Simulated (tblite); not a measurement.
## Run report: TlCl, calculation of the molecule and its ions

The run: calculation of the molecule and its ions of TlCl. Method and program: GFN1-xTB, R-SCC, in an applied electric field, GBSA solvent toluene (tblite 0.8.0).

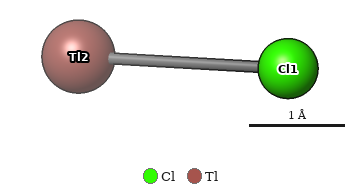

*The input geometry (ball-and-stick view, seen at a tilt; atoms are numbered from 1 in the order of the input). Sticks mark near contacts.*

Bond lengths as drawn: Cl–Tl 2.48 Å.

### Input file (xtb_job.py)
```python
import json
import numpy as np
from tblite.interface import Calculator
from tblite.library import ffi
from tblite.interface import symbols_to_numbers

geometry = """
Cl     0.000000     0.000000     0.000000
Tl     0.000000     0.000000     2.484826
"""
lines = [l.split() for l in geometry.strip().splitlines()]
symbols = [l[0] for l in lines]
numbers = np.array(symbols_to_numbers(symbols))
positions = np.array([l[1:4] for l in lines], float) / 0.52917721

def run(charge, uhf):
    calc = Calculator("GFN1-xTB", numbers, positions, charge=charge, uhf=uhf)
    calc.add("electric-field", ffi.new("double[3]", [-0.0002, 0.0022, 0.0101]))  # atomic units
    calc.add("gbsa-solvation", "toluene")
    return calc.singlepoint()

states = [[0, 0], [1, 1], [-1, 1]]  # charge, unpaired electrons
runs = [run(q, n) for q, n in states]
e = np.array([x.get('energy') for x in runs])
for (q, n), x in zip(states, e):
    print(f"charge {q:+d}, {n} unpaired: E = {x:.8f} Eh, relative {(x - e[0]) * 627.5095:.4f} kcal/mol")
ip, ea = (e[1] - e[0]) * 27.211386, (e[0] - e[2]) * 27.211386
print(f"vertical IP {ip:.4f} eV, vertical EA {ea:.4f} eV (differences of total energies, no empirical shift)")
print(f"chemical potential {-(ip + ea) / 2:.4f} eV, hardness {ip - ea:.4f} eV")
q0, qp, qm = (x.get("charges") for x in runs)
print("condensed Fukui functions   f-      f+")
for i, s in enumerate(symbols):
    print(f"{s:<2}{i + 1:<3} {qp[i] - q0[i]:24.4f} {q0[i] - qm[i]:7.4f}")
out = {k: np.asarray(runs[0].get(k)).tolist() for k in ("energy", "gradient", "charges", "dipole", "orbital-energies", "orbital-occupations")}
out.update(symbols=symbols, positions=(positions * 0.529177210903).tolist(), state_energies=e.tolist(), state_charges=[x.get("charges").tolist() for x in runs])
json.dump(out, open("results.json", "w"))
```

Launch command:
```bash
python xtb_job.py
```

### The program's output
```
------------------------------------------------------------
  cycle        total energy    energy error   density error
------------------------------------------------------------
      1     -5.563934507139  -5.5585021E+00   3.6350723E-01
      2     -5.568373130758  -4.4386236E-03   1.9923131E-01
      3     -5.569801500281  -1.4283695E-03   2.6972435E-02
      4     -5.569808306652  -6.8063710E-06   4.8369876E-03
      5     -5.569809458771  -1.1521186E-06   5.5878837E-05
      6     -5.569809459098  -3.2675285E-10   3.1895478E-05
      7     -5.569809459108  -1.0488499E-11   1.0344455E-06
------------------------------------------------------------

 total:                                   0.001 sec
------------------------------------------------------------
  cycle        total energy    energy error   density error
------------------------------------------------------------
      1     -5.104636074098  -5.0992037E+00   2.9697332E-01
      2     -5.134074539185  -2.9438465E-02   1.4718925E-01
      3     -5.135415812436  -1.3412733E-03   5.5365411E-02
      4     -5.135583060573  -1.6724814E-04   1.6909746E-02
      5     -5.135582882454   1.7811876E-07   1.4627570E-03
      6     -5.135584010985  -1.1285312E-06   1.4518034E-04
      7     -5.135584016556  -5.5703220E-09   3.4638174E-06
------------------------------------------------------------

 total:                                   0.001 sec
------------------------------------------------------------
  cycle        total energy    energy error   density error
------------------------------------------------------------
      1     -5.691485582259  -5.6860532E+00   2.9090276E-01
      2     -5.698539416764  -7.0538345E-03   1.3947209E-01
      3     -5.700098547867  -1.5591311E-03   4.5853345E-02
      4     -5.700195335056  -9.6787189E-05   1.4057631E-02
      5     -5.700198497357  -3.1623004E-06   1.9623523E-03
      6     -5.700198585476  -8.8119741E-08   1.4377009E-03
      7     -5.700198606438  -2.0962042E-08   4.1267289E-05
      8     -5.700198606563  -1.2440626E-10   1.8831088E-05
------------------------------------------------------------

 total:                                   0.001 sec
charge +0, 0 unpaired: E = -5.56980946 Eh, relative 0.0000 kcal/mol
charge +1, 1 unpaired: E = -5.13558402 Eh, relative 272.4806 kcal/mol
charge -1, 1 unpaired: E = -5.70019861 Eh, relative -81.8204 kcal/mol
vertical IP 11.8159 eV, vertical EA 3.5481 eV (differences of total energies, no empirical shift)
chemical potential -7.6820 eV, hardness 8.2678 eV
condensed Fukui functions   f-      f+
Cl1                     0.7662  0.0717
Tl2                     0.2338  0.9283
```

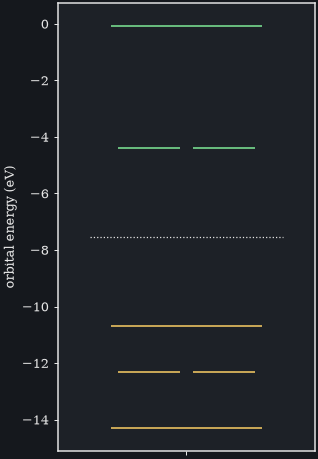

*Orbital energies near the frontier; the dotted line parts filled from empty levels, and levels within 0.02 eV of each other stand side by side.*

Highest filled −10.70 eV, lowest empty −4.38 eV, 6.32 eV apart.

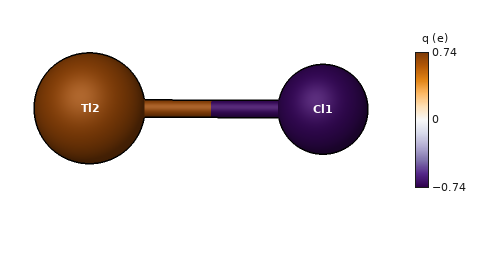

*Mulliken charges, as the colour of each atom (ball-and-stick view, seen on its broad side; atoms are numbered from 1 in the order of the input).*

By element: Cl −0.71 and Tl +0.71 e.

### Key numbers

| quantity | value |
| --- | --- |
| outcome | converged |
| total energy | −5.569809 hartree |
| basis functions | 13 |
| largest force | 3.121 eV/Å |
| HOMO | −10.70 eV |
| LUMO | −4.38 eV |
| dipole moment | 9.11 D |
| hardware | 1 thread of Intel Xeon @ 2.50GHz (Skylake/Cascade Lake), 64 GiB of memory available, shared host |
| peak memory | 0.11 GiB |

### Remarks

Settings chosen away from the usual ones: field; solvent; solvent_model.

Timing: the tblite run behind this (2 atoms in its input) took 0.18 s on one thread of Intel Xeon Platinum 8259CL (Skylake/Cascade Lake). The machine was shared with other jobs.
